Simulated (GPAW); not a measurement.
# A GW chain in GPAW: BTe (GaSe-type monolayer)

How does a plane-wave GW calculation on BTe (GaSe-type monolayer) run from the first input to the gap?

Main program and level: GPAW 26.7.0; PBE and many-body steps on it, plane waves.

**1. The starting structure**

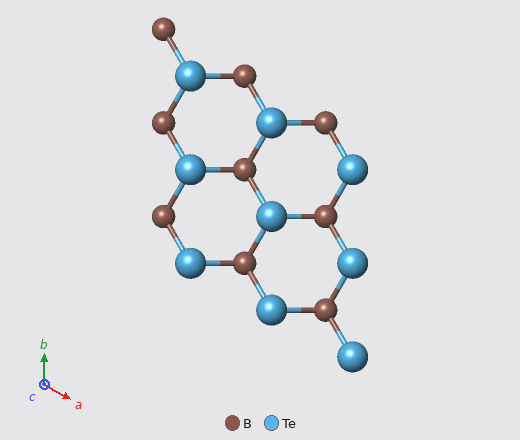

Start, viewed from above; boron brown, tellurium blue. 3×3×1 cells are drawn.

The cell holds 4 atoms: 2 B and 2 Te. Its edges and angles: a = 3.499 Å, b = 3.499 Å, c = 14.500 Å, α = 90.0°, β = 90.0°, γ = 120.0°. Vacuum lies along c.

The start is a generated structure, not a measured one. Spin-orbit coupling is left out unless a step names it.

**2. Relaxation**

This step: GPAW 26.7.0; DFT, PBE, plane waves, PAW.

Gaps follow bond lengths, so the structure is brought to rest first.

File run.py:

```python
import json
import numpy as np
from gpaw.mpi import world
from ase import Atoms
from ase.constraints import FixSymmetry
from ase.filters import FrechetCellFilter
from ase.optimize import BFGS
from gpaw import GPAW, PW, FermiDirac

atoms = Atoms(['B', 'B', 'Te', 'Te'],
    cell=[[3.4990680000, 0.0000000000, 0.0000000000],
      [-1.7495340000, 3.0302817776, 0.0000000000],
      [0.0000000000, 0.0000000000, 14.5000000000]],
    scaled_positions=[[0.3333333333, 0.6666666667, 0.5579310345],
      [0.3333333333, 0.6666666667, 0.4420689655],
      [0.6666666667, 0.3333333333, 0.6220780690],
      [0.6666666667, 0.3333333333, 0.3779219310]],
    pbc=(True, True, False))
atoms.set_constraint(FixSymmetry(atoms))
atoms.calc = GPAW(mode=PW(700),
    xc='PBE',
    kpts={'size': (9, 9, 1), 'gamma': True},
    occupations=FermiDirac(0.02),
    convergence={'density': 1e-5},
    txt='relax.txt')
steps = []
opt = BFGS(FrechetCellFilter(atoms, mask=[1, 1, 0, 0, 0, 1]), logfile='bfgs.log')
opt.attach(lambda: steps.append([atoms.get_potential_energy(), atoms.cell[:], atoms.positions.copy(), atoms.get_forces()]))
converged = opt.run(fmax=0.03, steps=50)
res = {'converged': bool(converged), 'steps': steps, 'cell': atoms.cell[:], 'frac': atoms.get_scaled_positions()}

if world.rank == 0:
    with open('result.json', 'w') as f:
        json.dump(res, f, default=lambda x: x.tolist())
```

The run is started by

```sh
$ mpirun -n 4 gpaw python run.py
```

Numbers of over 12 decimals in the logs are rounded to 6 here.

The log of the run:

```text
Step     Time          Energy          fmax
BFGS:    0       -18.737089        2.029849
BFGS:    1       -18.860959        1.489749
BFGS:    2       -19.020561        0.750945
BFGS:    3       -19.044237        0.504535
BFGS:    4       -19.052482        0.149533
BFGS:    5       -19.053151        0.025553
```

Run time: 50 s. Hardware: 4 MPI ranks of Arm Neoverse V1, shared host; peak memory 1.1 GiB; 3.3 min of CPU time.

Relaxation path:

```csv
step,energy less that of the first step (eV),largest force (eV/Å)
1,0.0000,2.0298
2,-0.1239,1.4897
3,-0.2835,0.7509
4,-0.3071,0.5045
5,-0.3154,0.1495
6,-0.3161,0.0256
```

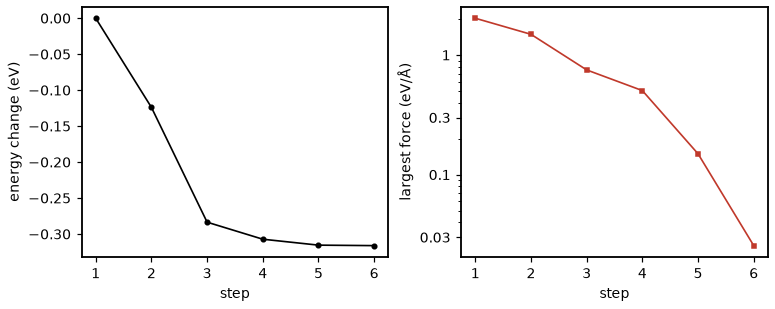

Energy and largest force along the relaxation.

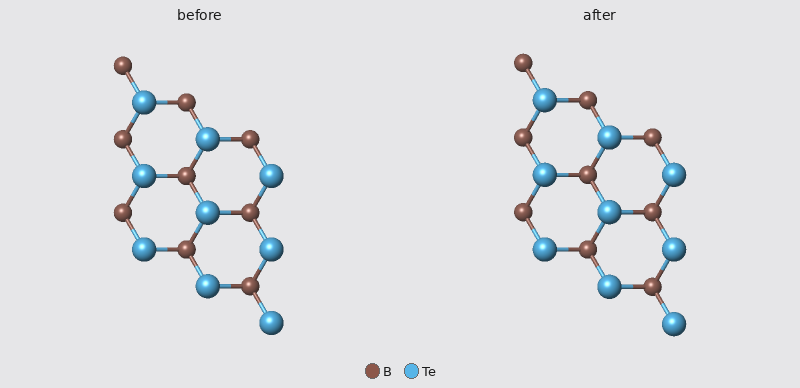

The structure before and after the relaxation, drawn at the same scale.

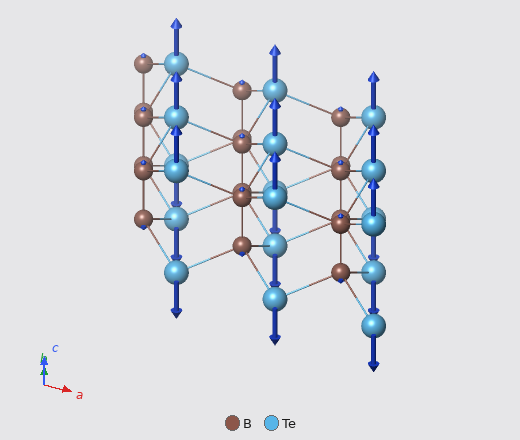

Displacements in the relaxation, exaggerated; the longest in the cell stands for 0.14 Å. 3×3×1 cells are drawn.

The atoms that moved most (Å):

```
atom     dx     dy      dz  length
 Te3  0.000  0.000   0.143   0.143
 Te4  0.000  0.000  -0.143   0.143
  B2  0.000  0.000  -0.016   0.016
  B1  0.000  0.000   0.016   0.016
```

Final coordinates:

```
B Te
1.0
     3.55373    0.00000    0.00000
    -1.77686    3.07762    0.00000
     0.00000    0.00000   14.50000
B Te
2 2
Direct
  0.33333 0.66667 0.55902
  0.33333 0.66667 0.44098
  0.66667 0.33333 0.63195
  0.66667 0.33333 0.36805
```

**3. Ground state**

The ground-state density comes first.

File run.py:

```python
import json
import numpy as np
from gpaw.mpi import world
from ase import Atoms
from gpaw import GPAW, PW, FermiDirac

atoms = Atoms(['B', 'B', 'Te', 'Te'],
    cell=[[3.5537257706, 0.0000000000, 0.0000000000],
      [-1.7768628853, 3.0776167954, 0.0000000000],
      [0.0000000000, 0.0000000000, 14.5000000000]],
    scaled_positions=[[0.3333333333, 0.6666666667, 0.5590172219],
      [0.3333333333, 0.6666666667, 0.4409827781],
      [0.6666666667, 0.3333333333, 0.6319531886],
      [0.6666666667, 0.3333333333, 0.3680468114]],
    pbc=(True, True, False))
calc = GPAW(mode=PW(600),
    xc='PBE',
    kpts={'size': (12, 12, 1), 'gamma': True},
    occupations=FermiDirac(0.001),
    nbands=-8,
    convergence={'density': 1e-6, 'bands': -3},
    maxiter=100,
    txt='gs.txt')
atoms.calc = calc
res = {'energy': atoms.get_potential_energy()}
kpts = calc.get_ibz_k_points()
res['kpts'] = kpts
res['eigenvalues'] = [calc.get_eigenvalues(kpt=k) for k in range(len(kpts))]
res['n_electrons'] = calc.get_number_of_electrons()
calc.write('gs.gpw')

if world.rank == 0:
    with open('result.json', 'w') as f:
        json.dump(res, f, default=lambda x: x.tolist())
```

The run is started by

```sh
$ mpirun -n 4 gpaw python run.py
```

The log of the run:

```text
__  _  _
 | _ |_)|_||  |
 |__||  | ||/\| - 26.7.0

Input parameters:
  mode=PW(ecut=600.0),
  convergence={'density': 1e-06, 'bands': -3},
  kpts=MonkhorstPack(size=(12, 12, 1), gamma=True),
  maxiter=100,
  nbands=-8,
  occupations=Occupations(name='fermi-dirac', width=0.001, fixmagmom=False),
  xc=XC(name='PBE')
  [... matrices ...]
Diagonalizing LCAO Hamiltonian
Converting LCAO to pw mode

           Te
        B

        B

           Te

Atoms  # Å, Bohr magnetons
|   | symbol |         x |        y |        z |    initial magnetic moments |
| 0 |      B | -0.000000 | 2.051745 | 8.105750 | ( 0.0000,  0.0000,  0.0000) |
| 1 |      B | -0.000000 | 2.051745 | 6.394250 | ( 0.0000,  0.0000,  0.0000) |
| 2 |     Te |  1.776863 | 1.025872 | 9.163321 | ( 0.0000,  0.0000,  0.0000) |
| 3 |     Te |  1.776863 | 1.025872 | 5.336679 | ( 0.0000,  0.0000,  0.0000) |

Unit cell  # Å
| periodic |         x |        y |         z |   lengths |     angles |
|      yes |  3.553726 | 0.000000 |  0.000000 |  3.553726 |  90.000000 |
|      yes | -1.776863 | 3.077617 |  0.000000 |  3.553726 |  90.000000 |
|       no |  0.000000 | 0.000000 | 14.500000 | 14.500000 | 120.000000 |

Number of symmetries: 12
Symmetry operations  # r_c * U_cc + t_c -> r_c
|    | kind |            matrix            |
|  0 |  σ   |  1, 1, 0,  0,-1, 0,  0, 0, 1 |
|  1 |  C2  |  1, 1, 0,  0,-1, 0,  0, 0,-1 |
|  2 |  E   |  1, 0, 0,  0, 1, 0,  0, 0, 1 |
|  3 |  σ   |  1, 0, 0,  0, 1, 0,  0, 0,-1 |
|  4 |  C3  |  0, 1, 0, -1,-1, 0,  0, 0, 1 |
|  5 |  S3  |  0, 1, 0, -1,-1, 0,  0, 0,-1 |
|  6 |  σ   |  0,-1, 0, -1, 0, 0,  0, 0, 1 |
|  7 |  C2  |  0,-1, 0, -1, 0, 0,  0, 0,-1 |
|  8 |  σ   | -1, 0, 0,  1, 1, 0,  0, 0, 1 |
|  9 |  C2  | -1, 0, 0,  1, 1, 0,  0, 0,-1 |
| 10 |  C3  | -1,-1, 0,  1, 0, 0,  0, 0, 1 |
| 11 |  S3  | -1,-1, 0,  1, 0, 0,  0, 0,-1 |

BZ-sampling:
  Number of BZ points: 144
  Number of IBZ points: 19

  Monkhorst-Pack size: [12, 12, 1]
  Monkhorst-Pack shift: [0.041667, 0.041667, 0.0]

K-points  # in reciprocal-cell coordinates
|     |                                coordinates |     weight |
|   0 | ( -0.00000000,  -0.00000000,   0.00000000) | 0.00694444 |
|   1 | (  0.08333333,  -0.00000000,   0.00000000) | 0.04166667 |
|   2 | (  0.16666667,  -0.08333333,   0.00000000) | 0.04166667 |
|   3 | (  0.16666667,  -0.00000000,   0.00000000) | 0.04166667 |
|   4 | (  0.25000000,  -0.08333333,   0.00000000) | 0.08333333 |
|   5 | (  0.25000000,  -0.00000000,   0.00000000) | 0.04166667 |
|   6 | (  0.33333333,  -0.16666667,   0.00000000) | 0.04166667 |
|   7 | (  0.33333333,  -0.08333333,   0.00000000) | 0.08333333 |
|   8 | (  0.33333333,  -0.00000000,   0.00000000) | 0.04166667 |
|   9 | (  0.33333333,   0.33333333,   0.00000000) | 0.01388889 |
| ... |                                            |            |
|  18 | (  0.50000000,   0.50000000,   0.00000000) | 0.02083333 |

Plane wave coefficients: 5315
Cutoff: 600.0 eV

Spin-components: 1 (collinear spins)
Bands:           17
Projectors:      20
Spin-degeneracy: 2
Datatype:        complex128

  Storage: CPU
  Wave functions: 27_302_544 bytes (6_825_636 per core)
  Projectors: 36_938_736 bytes (9_234_684 per core)
  [... matrices ...]
Parallelization:
  kpt:    4
  domain: 1
  band:   1

Density:
  Valence electrons: 18.0
  Components: 1
  Grid points: [21 21 84]
  Charge: 0.0  # |e|

Potential:
  Grid points: [21 21 84]

species:
  B:
    name:    Boron
    Z:       5.0
    valence: 3
    core:    2
    charge:  0.0  # [|e|]
    compensation charges:
      type: gauss
      rc: 0.20  # [Å]
      lmax: 2
    cutoffs:
      filter: 1.14  # [Å]
      core: 1.38  # [Å]
    projectors
    | kind |    occ | energy [eV] | rcut [Å] |
    |   2s |  2.000 |      -9.443 |    0.635 |
    |   2p |  1.000 |      -3.606 |    0.635 |
    |    s |        |      17.768 |    0.635 |
    |    p |        |      23.605 |    0.635 |
    |    d |        |       0.000 |    0.635 |

    Using partial waves for B as LCAO basis

  Te:
    name:    Tellurium
    Z:       52.0
    valence: 6
    core:    46
    charge:  0.0  # [|e|]
    compensation charges:
      type: gauss
      rc: 0.36  # [Å]
      lmax: 2
    cutoffs:
      filter: 2.09  # [Å]
      core: 3.17  # [Å]
    projectors
    | kind |    occ | energy [eV] | rcut [Å] |
    |   5s |  2.000 |     -15.089 |    1.180 |
    |   5p |  4.000 |      -5.955 |    1.196 |
    |    s |        |      12.123 |    1.180 |
    |    p |        |      21.256 |    1.196 |
    |    d |        |       0.000 |    1.238 |

    Using partial waves for Te as LCAO basis

Reference energy: -370920.346002  # eV

eigensolver:
  PPCG
  Converge bands: -3
  niter=2

density mixing:
  MSR1-Mixer
  Pratt-step length: 0.05
  Maximum mixing coefficient: 0.75
  Old densities: 10
  SVD Regularization: 0.005
  Good broyden scale: 1.0
  Trust region scale: 1.0
  Backstep threshold: 4.0
  History deletion threshold: 6.0
  Fourier metric: weight=20.0, sigma=0.015

occupation numbers:
  Fermi-Dirac:
    width: 0.0010  # eV

poisson solver:
  ecut: 4800.0  # eV

xc functional:
  name: PBE with 2 nearest neighbor stencil

Initialization done in: 1.020 s

convergence criteria:
- Maximum integral of absolute [dens]ity change: 1e-06 electrons / valence electron
- Maximum [total energy] change in last 3 cyles: 0.0005 eV / valence electron
- Maximum integral of absolute [eigenst]ate change: 4e-08 eV^2 / valence electron
maximum number of iterations: 100

SCF iterations
|iter     |     time |      energy | eigst |  dens |
|iter:   1|  |  -20.932211 | +0.69 |       |
|iter:   2|  |  -20.290556 | -0.64 | -0.73 |
|iter:   3|  |  -19.115936 | -0.63 | -0.80 |
|iter:   4|  |  -19.061452 | -1.86 | -1.26 |
|iter:   5|  |  -19.046519 | -2.21 | -1.61 |
|iter:   6|  |  -19.046571 | -3.44 | -2.15 |
|iter:   7|  |  -19.046620c| -4.43 | -2.74 |
|iter:   8|  |  -19.046620c| -5.40 | -3.60 |
|iter:   9|  |  -19.046621c| -6.20 | -4.09 |
|iter:  10|  |  -19.046621c| -6.99 | -4.65 |
|iter:  11|  |  -19.046621c| -7.53c| -5.28 |
|iter:  12|  |  -19.046621c| -7.89c| -5.69 |
|iter:  13|  |  -19.046621c| -8.22c| -6.44c|

Converged in 13 steps
SCF loop duration: 10.507 s (0.808 s/step)
Energy contributions relative to reference atoms: (reference = -370920.346002)
  [... matrices ...]
Energy contributions:
  Kinetic:          27.108883
  Coulomb:         -25.148466
  Zero:              0.241405
  External:          0.000000
  Xc:              -21.248443
  Entropy:          -0.000000
  Spinorbit:         0.000000
  ----------------------------
  Free energy:     -19.046621
  Extrapolated:    -19.046621

dipole moment: (4.681378, -2.702911, -0.000411)  # |e|*Ang

Fermi level: 1.414
Eigenvalues  # (at kpt = [-0.000, -0.000, 0.000])
| band index |      eig [eV] | occ [0-2] |
|          0 |       -13.030 |     2.000 |
|          1 |       -12.320 |     2.000 |
|          2 |        -6.285 |     2.000 |
|          3 |        -2.567 |     2.000 |
|          4 |        -0.292 |     2.000 |
|          5 |        -0.292 |     2.000 |
|          6 |         0.023 |     2.000 |
|          7 |         1.035 |     2.000 |
|          8 |         1.035 |     2.000 |
|          9 |         3.411 |     0.000 |
|         10 |         3.810 |     0.000 |
|         11 |         3.810 |     0.000 |
|         12 |         4.169 |     0.000 |
|         13 |         4.977 |     0.000 |
|         14 |         5.558 |     0.000 |
|         15 |         5.558 |     0.000 |
|         16 |         5.598 |     0.000 |

Gap: 1.519 eV
Transition (v -> c):
  (s=0, k=0, n=8, [-0.00, -0.00, 0.00]) -> (s=0, k=9, n=9, [0.33, 0.33, 0.00])
Direct/indirect transitions are different
Direct gap: 2.376 eV
Transition at: (s=0, k=0, n=8, [-0.00, -0.00, 0.00])
vacuum-level: 5.670  # V
# Writing to gs.gpw (mode='')
  [... matrices ...]
```

Wall time 13 s (4 MPI ranks); peak memory 0.83 GiB; 53 s of CPU time.

Numbers from this step:

```yaml
total_energy: -19.05 eV
gap: 1.519 eV
k_of_the_valence_top: 0, 0, 0
k_of_the_conduction_bottom: 0.3333, 0.3333, 0
least_direct_gap: 2.376 eV
```

The gap is indirect, with the least direct gap 0.86 eV higher.

**4. Empty states on the mesh, 9×9×1 mesh, 267 bands**

The sums over transitions need many empty states on a uniform mesh; this step solves for them.

File run.py:

```python
import json
import numpy as np
from gpaw.mpi import world
from gpaw import GPAW

calc = GPAW('gs.gpw').fixed_density(kpts={'size': (9, 9, 1), 'gamma': True},
    nbands=311,
    convergence={'bands': 267},
    txt='nscf.txt')
calc.write('full.gpw', mode='all')
res = {}
kpts = calc.get_ibz_k_points()
res['kpts'] = kpts
res['eigenvalues'] = [calc.get_eigenvalues(kpt=k) for k in range(len(kpts))]
res['n_electrons'] = calc.get_number_of_electrons()

if world.rank == 0:
    with open('result.json', 'w') as f:
        json.dump(res, f, default=lambda x: x.tolist())
```

The run is started by

```sh
$ mpirun -n 4 gpaw python run.py
```

The log of the run:

```text
Diagonalizing LCAO Hamiltonian
Converting LCAO to pw mode
convergence criteria:
- Maximum integral of absolute [eigenst]ate change: 4e-08 eV^2 / valence electron
maximum number of iterations: 100

SCF iterations
|iter     |     time |      energy | eigst |  dens |
|iter:   1|  |             | +4.81 |       |
|iter:   2|  |             | +3.65 |       |
|iter:   3|  |             | +2.56 |       |
[...]
|iter:  17|  |             | -7.11 |       |
|iter:  18|  |             | -7.40 |       |
|iter:  19|  |             | -7.57c|       |
SCF steps: 19
  __  _  _
 | _ |_)|_||  |
 |__||  | ||/\| - 26.7.0

Input parameters:
  mode=PW(ecut=600.0),
  convergence={'bands': 267},
  gpts=array([21, 21, 84]),
  kpts=MonkhorstPack(size=(9, 9, 1), gamma=True),
  maxiter=100,
  nbands=311,
  occupations=Occupations(name='fermi-dirac', width=0.001, fixmagmom=False),
  parallel={},
  xc=XC(name='PBE')
# Writing to full.gpw (mode='all')
  [... matrices ...]

timing:  # [seconds]
  Total: 0.100  # ━━━━━━━━━━━━━━━━━━━━━━━━━━━━━━━━━━━━━━━━━━━━━━━━━━━━━━━━━━━
```

Elapsed: 4.2 min, on 4 MPI ranks; peak memory 1.5 GiB.

Numbers from this step:

```
gap                                                           : 1.519 eV
k of the valence top                                          : 0, 0, 0
k of the conduction bottom                                    : 0.3333, 0.3333, 0
least direct gap                                              : 2.376 eV
k points computed                                             : 12
lowest point of the top converged band, above the valence top : 74.3000 eV
```

On this mesh the gap is 1.519 eV.

[end of part 1 of 2]

[Paths, hosts, dates, memory and timing lines, banners, echoed tables and standing remarks are left out of the program output.]

[Logs are printed without paths, hosts, clocks, repeated set-up lines and the standing remarks that a program may print on its own settings, such as how far it seeks lower states.]

[Runs of the session that timed out or met a known fault of the program may be left out.]

[Hosts, paths, dates, database ids (printed as entryN), source tags and the programs' standing remarks are cut or masked in the printed files.]
